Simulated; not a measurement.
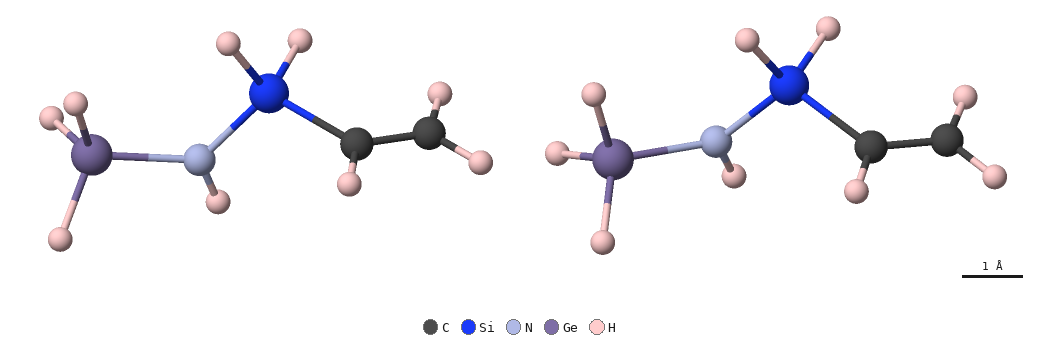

Two geometries of C2H9GeNSi, drawn at one scale. One is the start of a relaxation, the other its converged end. Style: ball-and-stick. Shown at a tilt.

The calculation used RKS PBE0-D4/def2-TZVP. (force threshold 0.005 eV/Å; at most 150 steps)

**Which one is relaxed?**

The left one is the relaxed one. The start comes from PBE-D4/def2-SVP. After 34 accepted moves (35 points after the start) the energy has fallen by 6.84 kJ/mol. The largest force component goes from 0.62 to 0.0031 eV/Å. The line search rejected the trial step at point 19 of the run, counted from 0. An H atom moves most after the best rigid fit: 0.65 Å. Largest moves by element: H 0.65 Å, N 0.42 Å, Si 0.14 Å, C 0.14 Å, Ge 0.10 Å. Some distances before and after: N–Si 1.750 → 1.719 Å, C–Si 1.880 → 1.858 Å, Ge–H 1.559 → 1.539 Å, C–H 1.105 → 1.087 Å. Among the angles between lasting bonds that change: N–Ge–H 111.9° → 108.5°, N–Ge–H 109.2° → 111.7°, N–Si–H 111.7° → 113.9°. Among other motions, groups turn about Ge–N by about 30°. The run took about 70 s of wall time on a shared GPU.

Hardware: one NVIDIA H100 GPU, with 2 threads of AMD EPYC 7R13. The host and GPU were shared with other jobs. The program was a development build.
